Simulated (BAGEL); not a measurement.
# NEVPT2(8,8)/cc-pVTZ (density fitting with cc-pvqz-jkfit) run of SiH4 (SMILES [H][Si]([H])([H])[H])

Aim: the energy change on altering one bond length of SiH4 at NEVPT2(8,8)/cc-pVTZ (density fitting with cc-pvqz-jkfit), from 2 runs. 

The calculation is run with BAGEL 1.2.2.

2 further runs of the same task are left out: 2 set aside as unsound or not needed.

### 1 The system as given

SiH4: 5 atoms, total charge 0, spin state singlet. SMILES: `[H][Si]([H])([H])[H]`. Geometry: relaxed at GFN2-xTB.

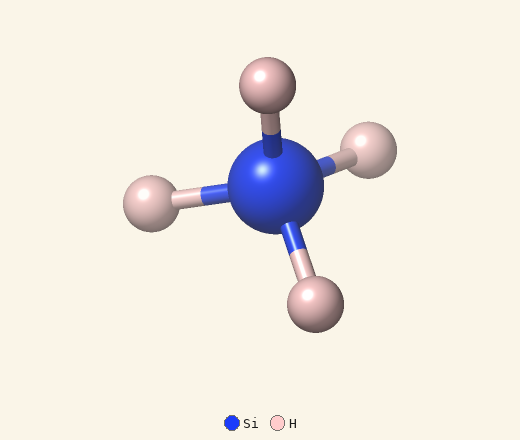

Viewed from a chosen angle; silicon blue, hydrogen pink.

### 2 A single-point energy at NEVPT2(8,8)/cc-pVTZ (density fitting with cc-pvqz-jkfit)

job.json

```json
{ "bagel" : [

{
  "title" : "molecule",
  "basis" : "cc-pvtz.json",
  "df_basis" : "cc-pvqz-jkfit",
  "angstrom" : "true",
  "geometry" : [
    { "atom" : "Si", "xyz" : [       0.000060,      -0.000040,       0.000090 ] },
    { "atom" : "H", "xyz" : [       0.011300,      -0.019430,       1.460880 ] },
    { "atom" : "H", "xyz" : [       1.373450,       0.011260,      -0.497760 ] },
    { "atom" : "H", "xyz" : [      -0.696580,       1.196700,      -0.465720 ] },
    { "atom" : "H", "xyz" : [      -0.688230,      -1.188490,      -0.497490 ] }
  ]
},

{
  "title" : "hf"
},

{
  "title" : "nevpt2",
  "nstate" : 1,
  "nact" : 8,
  "nclosed" : 5,
  "maxiter" : 200,
  "natocc" : "true",
  "ncore" : 5
}

]}
```

The basis set cc-pVTZ is read from a file made from the Basis Set Exchange's data (not shown).

Launch:

```console
$ BAGEL_NUM_THREADS=1 BAGEL job.json > job.out
```

Standard output:

```text
* using 1 threads per process

  ===============================================================
  ===============================================================

  *** Geometry ***

  { "atom" : "Si", "xyz" : [      0.000113,     -0.000076,      0.000170 ] },
  { "atom" : "H", "xyz" : [      0.021354,     -0.036717,      2.760663 ] },
  { "atom" : "H", "xyz" : [      2.595444,      0.021278,     -0.940630 ] },
  { "atom" : "H", "xyz" : [     -1.316345,      2.261435,     -0.880083 ] },
  { "atom" : "H", "xyz" : [     -1.300566,     -2.245921,     -0.940120 ] },

  Number of auxiliary basis functions:      352

  Since a DF basis is specified, we compute 2- and 3-index integrals:
    o Being stored without compression. Storage requirement is 0.023 GB

  Number of basis functions:       90
  Number of electrons      :       18

    * METHOD: MOLECULE                             0.32

  *** RHF ***

  === Nuclear Repulsion ===
    21.6157469465

      * DIIS with orbital gradients will be used.

  === RHF iteration (cc-pvtz.json) ===
      0       -291.21771841          0.01035135           0.04
      1       -291.25574326          0.00329443           0.05
      2       -291.26003217          0.00037378           0.05
      3       -291.26009963          0.00008583           0.06
      4       -291.26010307          0.00000940           0.06
      5       -291.26010311          0.00000124           0.05
      6       -291.26010311          0.00000016           0.05
      7       -291.26010311          0.00000001           0.05
      8       -291.26010311          0.00000000           0.05
    * SCF iteration converged.

    * Permanent dipole moment:
           (   -0.000138,     0.000126,    -0.000198) a.u.

    * METHOD: HF                                   0.64

    * freezing 5 orbitals
  ---------------------------
      CASSCF calculation
  ---------------------------

    * nstate   :      1
    * nclosed  :      5
    * nact     :      8
    * nvirt    :     77
  === CASSCF iteration (cc-pvtz.json) ===

    * Using the second-order algorithm

      0  0      -291.26712590     6.63e-04      0.10

      1  0      -291.29321573     2.23e-03      0.43

      2  0      -291.31003338     7.20e-04      0.50

      3  0      -291.31321541     5.16e-04      0.52

      4  0      -291.31390563     4.49e-04      0.56

      5  0      -291.31410100     2.75e-04      0.53

      6  0      -291.31415401     1.48e-04      0.53

      7  0      -291.31416759     7.55e-05      0.53

      8  0      -291.31417095     3.75e-05      0.49

      9  0      -291.31417177     1.85e-05      0.51

     10  0      -291.31417196     9.03e-06      0.66

     11  0      -291.31417201     4.41e-06      0.58

     12  0      -291.31417202     2.15e-06      0.59

     13  0      -291.31417202     1.05e-06      0.61

     14  0      -291.31417202     5.13e-07      0.62

     15  0      -291.31417202     2.50e-07      0.63

     16  0      -291.31417202     1.22e-07      0.62

     17  0      -291.31417202     5.97e-08      0.62

     18  0      -291.31417202     2.91e-08      0.59

     19  0      -291.31417202     1.42e-08      0.64

     20  0      -291.31417202     6.92e-09      0.60

    * Second-order optimization converged. *

     guess   0:   closed 1111....             open ........

  === FCI iteration ===

      0  0      -291.25946589     4.09e-03      0.01
      1  0      -291.31229906     1.00e-03      0.00
      2  0      -291.31411041     1.95e-04      0.01
      3  0      -291.31417004     3.66e-05      0.01
      4  0      -291.31417196     5.90e-06      0.01
      5  0      -291.31417202     1.31e-06      0.01
      6  0      -291.31417202     3.04e-07      0.01
      7  0      -291.31417202     5.85e-08      0.00
      8  0      -291.31417202     1.41e-08      0.01
      9  0      -291.31417202     2.83e-09      0.01
     10  0      -291.31417202     4.67e-10      0.01
     11  0      -291.31417202     1.04e-10      0.01
     12  0 *    -291.31417202     1.64e-11      0.00

     * ci vector, state   0, <S^2> = -0.0000
       2222....     0.9816690598
       222..2..    -0.0502875753

  === DF-NEVPT2 calculation ===

    * 3-index integral transformation done
    * assembly done

      NEVPT2 correlation energy:   -0.0842123151      0.15

          (+0)      0.0000000000
          (+0)'     0.0000000000
          (+1)      0.0000000000
          (+1)'     0.0000000000
          (+2)      0.0000000000
          (-1)      0.0000000000
          (-1)'    -0.0208489466
          (-2)     -0.0633633685

      NEVPT2 total energy:       -291.3983843389

    * METHOD: NEVPT2                              42.43

  ===============================================================
```

Run time: 44 s. Hardware: 1 thread of Intel Xeon at 2.50GHz (Skylake/Cascade Lake), shared host; peak memory 0.56 GiB.

### 3 The distorted shape at the same level

job.json

```json
{ "bagel": [

{
  "title": "molecule",
  "basis": "cc-pvtz.json",
  "df_basis": "cc-pvqz-jkfit",
  "angstrom": true,
  "geometry": [
    { "atom": "Si", "xyz": [   -0.003312,    0.005778,   -0.438196 ] },
    { "atom": "H", "xyz": [    0.011300,   -0.019430,    1.460880 ] },
    { "atom": "H", "xyz": [    1.370078,    0.017078,   -0.936046 ] },
    { "atom": "H", "xyz": [   -0.699952,    1.202518,   -0.904006 ] },
    { "atom": "H", "xyz": [   -0.691602,   -1.182672,   -0.935776 ] }
  ]
},
{
  "title": "hf"
},
{
  "title": "casscf",
  "nstate": 1,
  "nact": 8,
  "nclosed": 5,
  "maxiter": 200,
  "natocc": true
},
{
  "title": "nevpt2",
  "nstate": 1,
  "nact": 8,
  "nclosed": 5,
  "maxiter": 200,
  "natocc": true,
  "ncore": 5
}

]}
```

The basis set cc-pVTZ is read from a file made from the Basis Set Exchange's data (not shown).

Launch:

```console
$ BAGEL_NUM_THREADS=1 BAGEL job.json > job.out
```

Standard output:

```text
* using 1 threads per process

  ===============================================================
  ===============================================================

  *** Geometry ***

  { "atom" : "Si", "xyz" : [     -0.006259,      0.010919,     -0.828070 ] },
  { "atom" : "H", "xyz" : [      0.021354,     -0.036717,      2.760663 ] },
  { "atom" : "H", "xyz" : [      2.589072,      0.032273,     -1.768871 ] },
  { "atom" : "H", "xyz" : [     -1.322718,      2.272430,     -1.708324 ] },
  { "atom" : "H", "xyz" : [     -1.306938,     -2.234926,     -1.768360 ] },

  Number of auxiliary basis functions:      352

  Since a DF basis is specified, we compute 2- and 3-index integrals:
    o Being stored without compression. Storage requirement is 0.023 GB

  Number of basis functions:       90
  Number of electrons      :       18

    * METHOD: MOLECULE                             0.38

  *** RHF ***

  === Nuclear Repulsion ===
    20.3561739333

      * DIIS with orbital gradients will be used.

  === RHF iteration (cc-pvtz.json) ===
      0       -291.18358264          0.00951618           0.05
      1       -291.21962823          0.00303237           0.04
      2       -291.22358317          0.00031875           0.04
      3       -291.22363551          0.00007600           0.04
      4       -291.22363861          0.00000972           0.04
      5       -291.22363866          0.00000161           0.05
      6       -291.22363866          0.00000029           0.05
      7       -291.22363866          0.00000003           0.04
      8       -291.22363866          0.00000000           0.05
    * SCF iteration converged.

    * Permanent dipole moment:
           (    0.002384,    -0.004187,     0.323336) a.u.

    * METHOD: HF                                   0.58

  ---------------------------
      CASSCF calculation
  ---------------------------

    * nstate   :      1
    * nclosed  :      5
    * nact     :      8
    * nvirt    :     77
  === CASSCF iteration (cc-pvtz.json) ===

    * Using the second-order algorithm

      0  0      -291.23505357     1.16e-03      0.14

      1  0      -291.26397773     1.87e-03      0.59

      2  0      -291.28288757     9.56e-04      0.53

      3  0      -291.28660930     4.50e-04      0.61

      4  0      -291.28729782     3.92e-04      0.55

      5  0      -291.28746491     2.22e-04      0.66

      6  0      -291.28750081     1.07e-04      0.58

      7  0      -291.28750784     4.86e-05      0.61

      8  0      -291.28750916     2.14e-05      0.58

      9  0      -291.28750940     9.27e-06      0.65

     10  0      -291.28750945     3.99e-06      0.72

     11  0      -291.28750946     1.72e-06      0.64

     12  0      -291.28750946     7.35e-07      0.64

     13  0      -291.28750946     3.15e-07      0.62

     14  0      -291.28750946     1.35e-07      0.61

     15  0      -291.28750946     5.76e-08      0.48

     16  0      -291.28750946     2.46e-08      0.48

     17  0      -291.28750946     1.05e-08      0.44

     18  0      -291.28750946     4.50e-09      0.47

    * Second-order optimization converged. *

     guess   0:   closed 1111....             open ........

  === FCI iteration ===

      0  0      -291.22261940     4.11e-03      0.00
      1  0      -291.28420958     1.20e-03      0.00
      2  0      -291.28739216     2.52e-04      0.00
      3  0      -291.28750519     4.87e-05      0.00
      4  0      -291.28750926     9.56e-06      0.00
      5  0      -291.28750944     2.48e-06      0.00
      6  0      -291.28750946     5.61e-07      0.00
      7  0      -291.28750946     1.14e-07      0.00
      8  0      -291.28750946     2.99e-08      0.00
      9  0      -291.28750946     6.57e-09      0.00
     10  0      -291.28750946     1.32e-09      0.00
     11  0      -291.28750946     2.72e-10      0.00
     12  0 *    -291.28750946     5.36e-11      0.00

     * ci vector, state   0, <S^2> = -0.0000
       2222....     0.9729055594
       222.2...    -0.1522326963

    * METHOD: CASSCF                              10.80

    * freezing 5 orbitals

  === DF-NEVPT2 calculation ===

    * 3-index integral transformation done
    * assembly done

      NEVPT2 correlation energy:   -0.0797946956      0.18

          (+0)      0.0000000000
          (+0)'     0.0000000000
          (+1)      0.0000000000
          (+1)'     0.0000000000
          (+2)      0.0000000000
          (-1)      0.0000000000
          (-1)'    -0.0200820873
          (-2)     -0.0597126083

      NEVPT2 total energy:       -291.3673041539

    * METHOD: NEVPT2                              27.74

  ===============================================================
```

Run time: 40 s. Hardware: 1 thread of Intel Xeon at 2.50GHz (Skylake/Cascade Lake), shared host; peak memory 0.56 GiB.

### 4 Summary of results

Level: NEVPT2(8,8)/cc-pVTZ (density fitting with cc-pvqz-jkfit), 5 core orbitals frozen.

| quantity | value |
| --- | --- |
| first shape: total energy | -291.39838 Eh |
| distorted shape: total energy | -291.36730 Eh |
| energy change with the Si1–H2 bond stretched from 1.461 to 1.899 Å | 0.846 eV |

With the Si1–H2 bond stretched from 1.461 to 1.899 Å the energy rises by 0.85 eV (19.5 kcal/mol). The first shape isn't relaxed at this level, so the change isn't measured from a minimum.
